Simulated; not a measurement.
**doublet [AlNH4]+: levels of theory compared**

Wanted: a comparison of 6 runs (U-wB97M-V/STO-3G, UB2PLYP/STO-3G, UB3LYP/STO-3G, UBLYP/STO-3G, UPBE0/STO-3G, UCCSDT/STO-3G) of doublet [AlNH4]+. 

The calculation is run with an electronic-structure code.

54 further runs of the same task are left out: 2 that didn't finish, 52 set aside as unsound or not needed.

## Step 1: The system as given

The species is [AlNH4]+ (6 atoms), meant as a doublet with charge +1. SMILES of the parent species: `[H][Al]([H])[NH2]`. The shape comes from GFN2-xTB, which is rough for such elements, and wasn't checked as a minimum. That shape belongs to the parent species and isn't relaxed for this state.

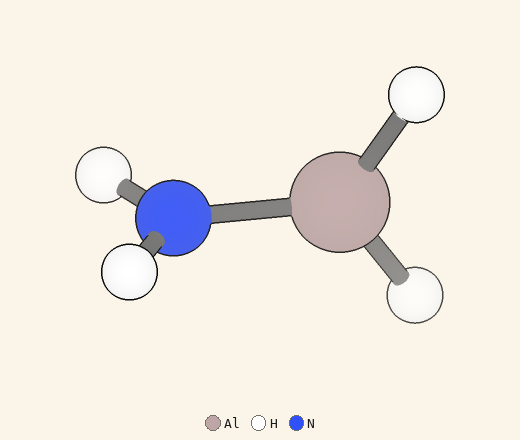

The structure, seen from a chosen angle (aluminium light grey, hydrogen white, nitrogen blue).

## Step 2: The energy at U-wB97M-V/STO-3G (run 1)

Contents of run.yaml:

```yaml
crystal:
  periodic: [false, false, false]
  atoms:
    - {symbol: Al, position_ang: [0.411220, 0.709780, 0.004090]}
    - {symbol: H, position_ang: [1.951140, 0.754090, 0.040220]}
    - {symbol: H, position_ang: [-0.317540, 2.068550, -0.020570]}
    - {symbol: N, position_ang: [-0.477760, -0.827010, -0.006690]}
    - {symbol: H, position_ang: [-0.803830, -1.337930, -0.819770]}
    - {symbol: H, position_ang: [-0.763230, -1.367490, 0.802720]}
basis:
  gaussian: {orbitals: STO-3G}
total_charge: 1
magnetization: {spin_polarized: true, initial_magnetization: 1}
hamiltonian: {xc: {name: wB97M-V}}
accuracy: high
```

On the command line:

```console
$ dft run run.yaml --threads 1 --pin off --max-ram 2610MiB --events-out events.jsonl --progress --plain --runs-dir runs
```

The program printed:

```text
Warning: RAYON_NUM_THREADS=1 ignored (pool sized by the plan → 1); use --threads N
Functional definition: wB97M-V
  name "wB97M-V"
  parameter omega = 0.3/bohr
  parameter cx = 0.15
  parameter cx01 = 1.007
  parameter cx10 = 0.259
  parameter css00 = 0.443
  parameter css04 = -1.437
  parameter css10 = -4.535
  parameter css20 = -3.390
  parameter css43 = 4.278
  parameter cos00 = 1.000
  parameter cos10 = 1.358
  parameter cos20 = 2.924
  parameter cos21 = -8.812
  parameter cos60 = -1.390
  parameter cos61 = 9.142
  parameter b = 6.0
  parameter c = 0.01
  gx(w, u) = 1 - cx + cx01*u + cx10*w
  gss(w, u) = css00 + css04*u^4 + css10*w + css20*w^2 + css43*w^4*u^3
  gos(w, u) = cos00 + cos10*w + (cos20 + cos21*u)*w^2 + (cos60 + cos61*u)*w^6
  exchange = spin_sum(e_x_unif_sr(omega)*gx(b97_w, b97_u_x)) + cx*exact_x_sr(omega) + exact_x_lr(omega)
  correlation = spin_sum(e_c_pw_mod_same_spin*gss(b97_w, b97_u_same))
      + integral(e_c_pw_mod_opposite_spin*gos(b97_w_opposite, b97_u_opposite)) + vv10(b, c)
312 factors; integrals over basis functions are off by at most 1.4e-8 eV
143 factors; integrals over basis functions are off by at most 1.0e-9 eV
mean field evaluation 1: about -8038.6134 eV, gradient 2.8e1 eV
mean field evaluation 2: about -8038.0294 eV, gradient 3.7e1 eV
mean field evaluation 4: about -8046.2028 eV, gradient 1.8e0 eV
mean field evaluation 8: about -8046.2272 eV, gradient 2.3e-2 eV
mean field evaluation 16: about -8046.2272 eV, gradient 1.5e-5 eV
mean field -8046.22716282 eV, -295.6933943052 hartree, gradient 4.2e-8 eV, S^2 0.754426; 0 other end points of the search recorded, 0 dependent functions left out
reference -8046.22716547 eV, -295.6933944022 hartree; 12, 11 occupied and 6, 7 virtual orbitals, 312 factors
Total energy: -8046.22716547 eV, -295.6933944022 hartree
```

Run time: 15 s. Hardware: 1 thread of Intel Xeon Platinum 8488C (Sapphire Rapids), shared host; peak memory 0.56 GiB.

## Step 3: The energy at UB2PLYP/STO-3G (run 2)

Contents of input.yaml:

```yaml
crystal:
  periodic: [false, false, false]
  atoms:
    - symbol: Al
      position_ang: [0.411220, 0.709780, 0.004090]
    - symbol: H
      position_ang: [1.951140, 0.754090, 0.040220]
    - symbol: H
      position_ang: [-0.317540, 2.068550, -0.020570]
    - symbol: N
      position_ang: [-0.477760, -0.827010, -0.006690]
    - symbol: H
      position_ang: [-0.803830, -1.337930, -0.819770]
    - symbol: H
      position_ang: [-0.763230, -1.367490, 0.802720]
basis:
  gaussian:
    orbitals: STO-3G
hamiltonian:
  xc: {name: B2PLYP}
correlation:
  frozen_orbitals: {Al: 5, H: 0, "N": 1}
magnetization:
  spin_polarized: true
  initial_magnetization: 1
accuracy: high
total_charge: 1
```

On the command line:

```console
$ dft run input.yaml --threads 1 --pin off --max-ram 2610MiB --events-out events.jsonl --progress --plain --runs-dir runs
```

The program printed, cut to the lines that bear on the results:

```text
Warning: RAYON_NUM_THREADS=1 ignored (pool sized by the plan → 1); use --threads N
Functional definition: B2PLYP
  name "B2PLYP"
[...]
312 factors; integrals over basis functions are off by at most 1.4e-8 eV
[...]
mean field -8039.56901130 eV, -295.4487117497 hartree, gradient 9.6e-8 eV, S^2 0.756510; 2 other end points of the search recorded, 0 dependent functions left out
6 core orbitals not correlated: weight in the atoms' cores, before any rotation towards them, 0.999 or more for the frozen orbitals, at most 0.000 for the correlated occupied ones
reference -8039.56902981 eV, -295.4487124300 hartree; 6, 5 occupied and 6, 7 virtual orbitals, 312 factors
second order -2.42207983 eV of doubles, -0.00000000 eV of singles
Total energy: -8040.22299137 eV, -295.4727450739 hartree
```

It took 1.7 s on 1 thread of Intel Xeon Platinum 8488C (Sapphire Rapids), shared host; peak memory 0.16 GiB.

Runs 3 to 5 aren't shown in full; the table further down has their settings and results.

## Step 4: The energy at UCCSDT/STO-3G (run 6)

input.yaml: that of step 3 with these lines changed.

```diff
@@ -16,12 +16,7 @@
 basis:
-  gaussian:
-    orbitals: STO-3G
-hamiltonian:
-  xc: {name: B2PLYP}
-correlation:
-  frozen_orbitals: {Al: 5, H: 0, "N": 1}
-magnetization:
-  spin_polarized: true
-  initial_magnetization: 1
+  gaussian: {orbitals: STO-3G}
+total_charge: 1
+magnetization: {spin_polarized: true, initial_magnetization: 1}
+correlation: {method: ccsdt, frozen_orbitals: {Al: 5, H: 0, "N": 1}}
 accuracy: high
-total_charge: 1
+scf: {omitted_lower_state_checks: [cluster_reference, increment]}
```

On the command line:

```console
$ dft run input.yaml --threads 1 --pin off --max-ram 2610MiB --events-out events.jsonl --progress --plain --runs-dir runs
```

The program printed:

```text
Warning: RAYON_NUM_THREADS=1 ignored (pool sized by the plan → 1); use --threads N
[... 12 lines left out ...]
6 core orbitals not correlated: weight in the atoms' cores, before any rotation towards them, 0.999 or more for the frozen orbitals, at most 0.001 for the correlated occupied ones
[... 31 lines left out ...]
Total energy: -8027.17633898 eV, -294.9932894421 hartree
Checks for a lower state left out: cluster_reference, increment
```

It took 1.1 s on 1 thread of Intel Xeon Platinum 8488C (Sapphire Rapids), shared host.

## Step 5: All runs side by side

```tsv
run	level	frozen core orbitals	energy (Eh)	⟨S²⟩	wall time
1	U-wB97M-V/STO-3G	–	-295.693394	0.754	15 s
2	UB2PLYP/STO-3G	6	-295.472745	0.757	1.7 s
3	UB3LYP/STO-3G	–	-295.697901	0.755	1.9 s
4	UBLYP/STO-3G	–	-295.635846	0.753	1.7 s
5	UPBE0/STO-3G	–	-295.516321	0.755	1.4 s
6	UCCSDT/STO-3G	6	-294.993289	0.760	1.1 s
```

## Step 6: What came out

| quantity | value |
| --- | --- |
| run 6: total energy | -294.99329 Eh |
| run 6: correlation energy (6 core orbitals frozen) | -95.2 mEh |
| run 6: ⟨S²⟩ of the reference determinant | 0.760 |
| run 6: T1 diagnostic | 0.021 |

Totals of different functionals can't be ranked against each other. In runs 1, 2, 3, 4, 5, 6 the basis is minimal, so the values are rough. All runs together took 23 s, the longest 15 s.
